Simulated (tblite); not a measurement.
**CH3F2Si: geometry relaxation**

- system: CH3F2Si, multiplicity 2
- method: GFN1-xTB, U-SCC (tblite 0.8.0)

The geometry comes from this level: GFN2-xTB.

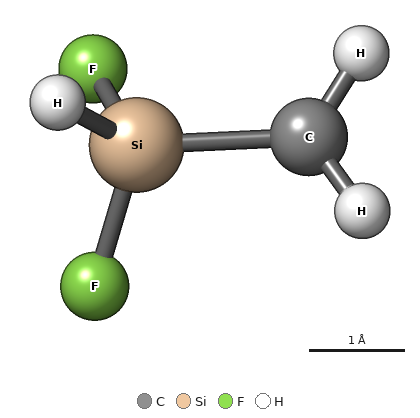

*The starting structure (ball-and-stick view, seen at a tilt).*

Input (calc.py):
```python
# GFN1-xTB geometry optimisation
import json
import numpy as np
from tblite.interface import Calculator
from tblite.interface import symbols_to_numbers
from scipy.optimize import minimize

symbols = list(map(str, np.loadtxt("start.xyz", skiprows=2, usecols=0, dtype=str, ndmin=1)))
numbers = np.array(symbols_to_numbers(symbols))
positions = np.loadtxt("start.xyz", skiprows=2, usecols=(1, 2, 3), ndmin=2) / 0.5291772

calculator = Calculator("GFN1-xTB", numbers, positions, charge=0, uhf=1)
calculator.set("verbosity", 0)
calculator.set("accuracy", 0.01)
calculator.add("spin-polarization", 1.0)
last, frames, energies, grads = [None], [], [], []

def fun(x):
    calculator.update(x.reshape(-1, 3))
    last[0] = calculator.singlepoint(last[0])
    return float(last[0].get('energy')), last[0].get('gradient').ravel()

def show(x):
    e, g = fun(x)
    frames.append(x.reshape(-1, 3).tolist())
    energies.append(e)
    grads.append(g.reshape(-1, 3).tolist())
    print(f"{len(energies) - 1:4d} {e:16.9f} {np.abs(g).max():12.3e} {np.linalg.norm(g):12.3e}")

print("step      energy/Eh       max grad     grad norm")
show(positions.ravel())
opt = minimize(fun, positions.ravel(), jac=True, method="BFGS", callback=show, options={"gtol": 3e-05, "maxiter": 500})
print("converged:", opt.success, "-", opt.message)
fun(opt.x)
res = last[0]
final = opt.x.reshape(-1, 3)
print("final geometry (angstrom)")
for s, p in zip(symbols, final * 0.529177210903):
    print(f"{s:<2} {p[0]:12.6f} {p[1]:12.6f} {p[2]:12.6f}")
print(f"E(total): {res.get('energy'):.8f} Eh")
eps = np.atleast_2d(res.get("orbital-energies")) * 27.211386
occ = np.atleast_2d(res.get("orbital-occupations"))
filled = occ.sum(axis=0) if eps.shape[0] == 1 else occ[0]
homo = np.nonzero(filled > 0.5)[0].max()
print(f"HOMO {eps[0, homo]:.4f} eV")
if homo + 1 < eps.shape[1]:
    print(f"LUMO {eps[0, homo + 1]:.4f} eV, gap {eps[0, homo + 1] - eps[0, homo]:.4f} eV")
mu = res.get("dipole") * 2.541746
print(f"|mu|: {np.linalg.norm(mu):.4f} D, components " + " ".join(f"{c:.4f}" for c in mu))
q = res.get("charges")
print("Charges:", " ".join(f"{s}{i + 1}={c:+.4f}" for i, (s, c) in enumerate(zip(symbols, q))))
out = {k: np.asarray(res.get(k)).tolist() for k in ("energy", "gradient", "charges", "dipole", "orbital-energies", "orbital-occupations")}
out.update(symbols=symbols, positions=(positions * 0.529177210903).tolist(), final=final.tolist(), frames=frames, step_energies=energies, grads=grads, success=bool(opt.success))
json.dump(out, open("results.json", "w"))
```

File start.xyz:
```
7

C     -0.743360     0.862440    -0.115890
Si     0.494070    -0.488640     0.041790
F      0.674990    -0.886840     1.580270
F     -0.080430    -1.829990    -0.613090
H     -1.358090     0.976730    -0.990670
H     -0.810570     1.666290     0.595060
H      1.823390    -0.299990    -0.497470
```

Run on 1 thread of Intel Xeon @ 2.70GHz, 189 GiB of memory available, shared host.

Launch command:
```bash
python calc.py
```

The program's output:
```
step      energy/Eh       max grad     grad norm
   0    -15.964157439    1.590e-02    2.506e-02
   1    -15.964656218    9.781e-03    1.535e-02
   2    -15.965017158    4.422e-03    9.158e-03
   3    -15.965110990    4.395e-03    8.756e-03
   4    -15.965263362    3.175e-03    6.887e-03
   5    -15.965391189    3.128e-03    4.222e-03
   6    -15.965408684    2.126e-03    2.919e-03
   7    -15.965422069    7.301e-04    1.897e-03
   8    -15.965427156    7.239e-04    1.908e-03
   9    -15.965435223    1.022e-03    2.002e-03
  10    -15.965444634    1.285e-03    1.850e-03
  11    -15.965448532    8.028e-04    1.165e-03
  12    -15.965450104    2.092e-04    6.066e-04
  13    -15.965450615    3.328e-04    5.671e-04
  14    -15.965451360    4.461e-04    6.497e-04
  15    -15.965452225    4.500e-04    6.685e-04
  16    -15.965452927    3.172e-04    5.083e-04
  17    -15.965453276    1.620e-04    3.739e-04
  18    -15.965453506    1.614e-04    3.619e-04
  19    -15.965453778    2.121e-04    3.991e-04
  20    -15.965454091    1.666e-04    4.110e-04
  21    -15.965454379    1.602e-04    3.878e-04
  22    -15.965454645    1.629e-04    3.862e-04
  23    -15.965454938    2.055e-04    3.991e-04
  24    -15.965455215    2.052e-04    3.336e-04
  25    -15.965455356    1.005e-04    1.630e-04
  26    -15.965455383    1.928e-05    3.808e-05
converged: True - Optimization terminated successfully.
final geometry (angstrom)
C     -0.723402     0.851672    -0.118547
Si     0.496813    -0.525108     0.055799
F      0.694493    -0.851249     1.594155
F     -0.078506    -1.820220    -0.653857
H     -1.370434     0.992494    -0.978220
H     -0.829262     1.670510     0.585588
H      1.810297    -0.318099    -0.484918
E(total): -15.96545538 Eh
HOMO -11.1500 eV
LUMO -3.7875 eV, gap 7.3625 eV
|mu|: 2.2804 D, components -0.2688 2.1115 -0.8180
Charges: C1=-0.0962 Si2=+0.4932 F3=-0.2299 F4=-0.2299 H5=+0.0470 H6=+0.0470 H7=-0.0313
```

Trajectory as extended XYZ (Å, eV, eV/Å), 15 of the 27 frames kept, from step=0 to step=26:
```
7
Properties=species:S:1:pos:R:3:forces:R:3 step=0 energy=-434.40685
C    -0.7434    0.8624   -0.1159    0.3718  -0.3295   0.0162
Si    0.4941   -0.4886    0.0418    0.1742  -0.8175   0.2904
F     0.6750   -0.8868    1.5803    0.0432   0.2685  -0.2696
F    -0.0804   -1.8300   -0.6131    0.1173   0.3569  -0.0556
H    -1.3581    0.9767   -0.9907   -0.2734   0.2161  -0.1363
H    -0.8106    1.6663    0.5951   -0.1999   0.3055   0.0732
H     1.8234   -0.3000   -0.4975   -0.2332   0.0000   0.0816
7
Properties=species:S:1:pos:R:3:forces:R:3 step=2 energy=-434.43025
C    -0.7329    0.8542   -0.1159    0.0737   0.0232  -0.0359
Si    0.4999   -0.5111    0.0494    0.0420  -0.0219  -0.0066
F     0.6772   -0.8787    1.5755    0.1019   0.0823   0.2242
F    -0.0779   -1.8216   -0.6170   -0.0529  -0.1150  -0.2274
H    -1.3651    0.9836   -0.9922    0.0135   0.0905   0.1620
H    -0.8170    1.6738    0.5951   -0.0939  -0.0470  -0.1515
H     1.8158   -0.3001   -0.4948   -0.0842  -0.0121   0.0352
7
Properties=species:S:1:pos:R:3:forces:R:3 step=4 energy=-434.43695
C    -0.7263    0.8522   -0.1173    0.0129   0.0489  -0.0261
Si    0.5026   -0.5198    0.0521   -0.1021   0.0597   0.0084
F     0.6820   -0.8726    1.5823    0.0819   0.0481   0.1633
F    -0.0789   -1.8230   -0.6272   -0.0293  -0.0945  -0.1618
H    -1.3670    0.9894   -0.9866    0.0444   0.0279   0.1230
H    -0.8228    1.6745    0.5893   -0.0336  -0.0731  -0.1059
H     1.8104   -0.3007   -0.4926    0.0256  -0.0170  -0.0008
7
Properties=species:S:1:pos:R:3:forces:R:3 step=6 energy=-434.44090
C    -0.7195    0.8514   -0.1193   -0.0226   0.0125   0.0019
Si    0.5007   -0.5272    0.0558   -0.1093   0.0122   0.0319
F     0.6893   -0.8648    1.5929    0.0334   0.0316  -0.0041
F    -0.0802   -1.8263   -0.6418    0.0233   0.0158  -0.0360
H    -1.3677    0.9956   -0.9780    0.0123  -0.0245  -0.0101
H    -0.8292    1.6733    0.5811    0.0226  -0.0150   0.0159
H     1.8066   -0.3020   -0.4907    0.0403  -0.0325   0.0005
7
Properties=species:S:1:pos:R:3:forces:R:3 step=7 energy=-434.44127
C    -0.7196    0.8518   -0.1195   -0.0221  -0.0019   0.0080
Si    0.4978   -0.5271    0.0568   -0.0159  -0.0062   0.0075
F     0.6908   -0.8635    1.5939    0.0216   0.0292  -0.0154
F    -0.0799   -1.8264   -0.6440    0.0203   0.0245  -0.0221
H    -1.3673    0.9954   -0.9774   -0.0063  -0.0185  -0.0355
H    -0.8292    1.6727    0.5807    0.0194   0.0104   0.0352
H     1.8074   -0.3029   -0.4905   -0.0170  -0.0375   0.0223
7
Properties=species:S:1:pos:R:3:forces:R:3 step=9 energy=-434.44162
C    -0.7209    0.8521   -0.1192   -0.0228  -0.0042   0.0092
Si    0.4950   -0.5271    0.0577    0.0526   0.0043  -0.0205
F     0.6928   -0.8613    1.5940    0.0109   0.0194   0.0014
F    -0.0787   -1.8255   -0.6466    0.0049   0.0091  -0.0190
H    -1.3672    0.9944   -0.9785   -0.0077  -0.0072  -0.0248
H    -0.8282    1.6726    0.5819    0.0098   0.0118   0.0227
H     1.8072   -0.3053   -0.4894   -0.0476  -0.0333   0.0309
7
Properties=species:S:1:pos:R:3:forces:R:3 step=11 energy=-434.44199
C    -0.7233    0.8523   -0.1185   -0.0116  -0.0093   0.0076
Si    0.4932   -0.5272    0.0583    0.0413   0.0153  -0.0211
F     0.6962   -0.8571    1.5946   -0.0044   0.0060   0.0077
F    -0.0770   -1.8239   -0.6514   -0.0080  -0.0009  -0.0054
H    -1.3674    0.9931   -0.9805    0.0006   0.0058   0.0075
H    -0.8267    1.6728    0.5842   -0.0036  -0.0022  -0.0075
H     1.8050   -0.3100   -0.4866   -0.0143  -0.0147   0.0113
7
Properties=species:S:1:pos:R:3:forces:R:3 step=13 energy=-434.44204
C    -0.7238    0.8519   -0.1182   -0.0038  -0.0100   0.0052
Si    0.4942   -0.5269    0.0578   -0.0021   0.0033  -0.0010
F     0.6965   -0.8563    1.5949   -0.0053   0.0068  -0.0046
F    -0.0770   -1.8237   -0.6522   -0.0024   0.0080   0.0011
H    -1.3675    0.9932   -0.9805    0.0004   0.0041   0.0083
H    -0.8267    1.6728    0.5841   -0.0039  -0.0038  -0.0066
H     1.8044   -0.3110   -0.4859    0.0171  -0.0083  -0.0023
7
Properties=species:S:1:pos:R:3:forces:R:3 step=15 energy=-434.44209
C    -0.7245    0.8508   -0.1176    0.0011  -0.0010  -0.0003
Si    0.4950   -0.5263    0.0572   -0.0146  -0.0088   0.0085
F     0.6960   -0.8554    1.5946   -0.0028   0.0064  -0.0068
F    -0.0774   -1.8229   -0.6524    0.0008   0.0086   0.0011
H    -1.3675    0.9936   -0.9798   -0.0052  -0.0009  -0.0010
H    -0.8271    1.6725    0.5836   -0.0025   0.0002   0.0045
H     1.8053   -0.3122   -0.4857    0.0231  -0.0045  -0.0060
7
Properties=species:S:1:pos:R:3:forces:R:3 step=17 energy=-434.44212
C    -0.7252    0.8500   -0.1170    0.0033   0.0078  -0.0048
Si    0.4951   -0.5261    0.0570    0.0025  -0.0039   0.0005
F     0.6959   -0.8541    1.5944   -0.0016   0.0020   0.0028
F    -0.0775   -1.8220   -0.6530   -0.0024  -0.0010  -0.0017
H    -1.3677    0.9937   -0.9794   -0.0073  -0.0033  -0.0034
H    -0.8273    1.6722    0.5835   -0.0027   0.0008   0.0083
H     1.8068   -0.3139   -0.4855    0.0082  -0.0025  -0.0018
7
Properties=species:S:1:pos:R:3:forces:R:3 step=19 energy=-434.44213
C    -0.7254    0.8502   -0.1171    0.0050   0.0067  -0.0048
Si    0.4952   -0.5262    0.0570    0.0109   0.0056  -0.0064
F     0.6958   -0.8534    1.5945   -0.0018   0.0000   0.0047
F    -0.0776   -1.8216   -0.6534   -0.0032  -0.0035  -0.0013
H    -1.3682    0.9936   -0.9795   -0.0039  -0.0027   0.0019
H    -0.8275    1.6722    0.5840   -0.0029  -0.0029   0.0034
H     1.8077   -0.3147   -0.4855   -0.0040  -0.0032   0.0027
7
Properties=species:S:1:pos:R:3:forces:R:3 step=20 energy=-434.44214
C    -0.7253    0.8504   -0.1172    0.0067   0.0042  -0.0043
Si    0.4955   -0.5262    0.0569    0.0085   0.0086  -0.0068
F     0.6957   -0.8530    1.5946   -0.0018   0.0000   0.0015
F    -0.0778   -1.8215   -0.6536   -0.0016  -0.0014   0.0003
H    -1.3686    0.9934   -0.9795   -0.0013  -0.0024   0.0050
H    -0.8278    1.6721    0.5843   -0.0027  -0.0053   0.0001
H     1.8083   -0.3152   -0.4855   -0.0080  -0.0036   0.0043
7
Properties=species:S:1:pos:R:3:forces:R:3 step=22 energy=-434.44215
C    -0.7247    0.8509   -0.1177    0.0084   0.0000  -0.0030
Si    0.4964   -0.5259    0.0564   -0.0053   0.0048  -0.0004
F     0.6951   -0.8524    1.5947   -0.0010   0.0015  -0.0075
F    -0.0783   -1.8212   -0.6538    0.0033   0.0057   0.0036
H    -1.3695    0.9932   -0.9791    0.0015  -0.0023   0.0063
H    -0.8284    1.6716    0.5849   -0.0013  -0.0066  -0.0022
H     1.8094   -0.3163   -0.4854   -0.0056  -0.0031   0.0032
7
Properties=species:S:1:pos:R:3:forces:R:3 step=24 energy=-434.44217
C    -0.7238    0.8515   -0.1183    0.0039  -0.0010  -0.0009
Si    0.4970   -0.5253    0.0558   -0.0106  -0.0029   0.0048
F     0.6945   -0.8516    1.5944    0.0000   0.0020  -0.0076
F    -0.0786   -1.8206   -0.6538    0.0038   0.0061   0.0029
H    -1.3702    0.9927   -0.9784    0.0007  -0.0012   0.0014
H    -0.8291    1.6708    0.5854    0.0002  -0.0022   0.0000
H     1.8102   -0.3176   -0.4851    0.0020  -0.0007  -0.0004
7
Properties=species:S:1:pos:R:3:forces:R:3 step=26 energy=-434.44217
C    -0.7234    0.8517   -0.1186   -0.0001  -0.0001   0.0000
Si    0.4968   -0.5251    0.0558   -0.0010  -0.0009   0.0006
F     0.6945   -0.8512    1.5941   -0.0001   0.0004  -0.0004
F    -0.0785   -1.8202   -0.6539    0.0003   0.0003   0.0001
H    -1.3704    0.9925   -0.9782    0.0000   0.0001  -0.0004
H    -0.8293    1.6705    0.5856    0.0002   0.0001   0.0004
H     1.8103   -0.3181   -0.4849    0.0007   0.0002  -0.0004
```

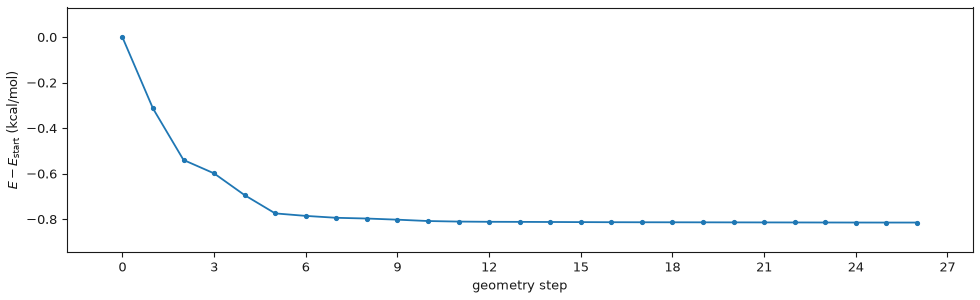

*Progress of the relaxation, step by step (steps are counted from 0).*

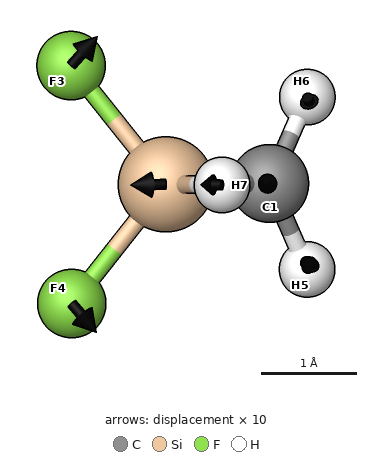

*The starting structure with the displacements as black arrows, magnified 10 times (ball-and-stick view, seen at an oblique angle). The two geometries are laid on each other by the best rigid fit.*

F3 moves most after the best rigid fit: 0.043 Å. Largest moves by element: F 0.043 Å, Si 0.039 Å, H 0.026 Å, C 0.023 Å. Among the contacts that change: Si2–F3 1.599 → 1.585 Å, Si2–H7 1.447 → 1.435 Å, C1–H5 1.075 → 1.085 Å, C1–Si2 1.839 → 1.848 Å. Among the angles that change: F3–Si2–F4 103.0° → 108.2°, H5–C1–H6 115.0° → 111.0°, Si2–C1–H5 122.2° → 124.4°. Over 26 geometry steps the energy falls by 0.81 kcal/mol. The largest force component goes from 0.82 to 0.00099 eV/Å. (Atoms are counted from 1 in the order of the input.)

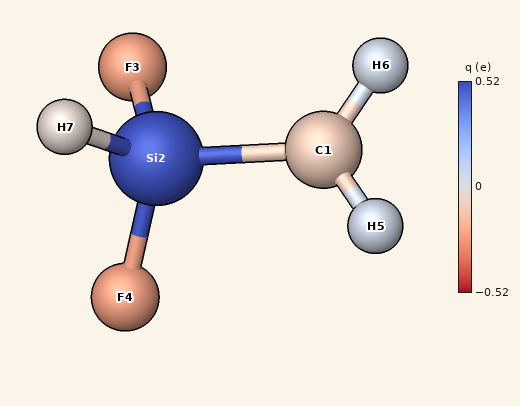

*Mulliken charges, as the colour of each atom (ball-and-stick view, seen at a tilt; atoms are numbered from 1 in the order of the input).*

By element: C −0.10, Si +0.49, F −0.23 and H −0.03 to +0.05 e.

Results in brief:

```tsv
quantity	value
outcome	converged
total energy	−15.965455 hartree
basis functions	27
largest force	0.001 eV/Å
dipole moment	2.28 D
wall time	1.4 s
peak memory	0.084 GiB
```
